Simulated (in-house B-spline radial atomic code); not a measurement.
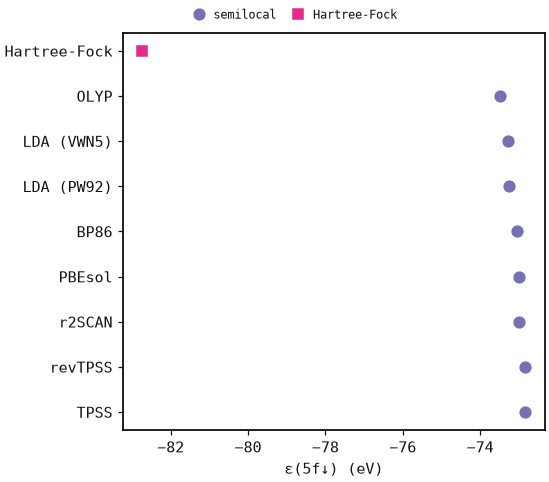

System: the Lr⁵⁺ ion, configuration [Rn] 5f12 (high spin). All runs are scalar-relativistic, spin-polarised and spherical, computed with an in-house B-spline radial code (spin-free X2C). Hartree-Fock is the average over the configuration. The plot shows the eigenvalue (eV) of the 5f down orbital by 9 methods.

How much do the methods differ, and in which order?

Answer. The deepest is Hartree-Fock (−82.7) and the shallowest TPSS (−72.8), a spread of 9.90 eV. In order (eV): Hartree-Fock (−82.7), OLYP (−73.5), LDA (VWN5) (−73.3), LDA (PW92) (−73.3), BP86 (−73.1), PBEsol (−73.0), r2SCAN (−73.0), revTPSS (−72.9), TPSS (−72.8). On the whole, exact exchange removes self-interaction and deepens occupied levels.

Run times: 9 timed runs behind this needed 0.43 to 0.86 s of wall time each (median 0.53 s), on one thread (processor not recorded).
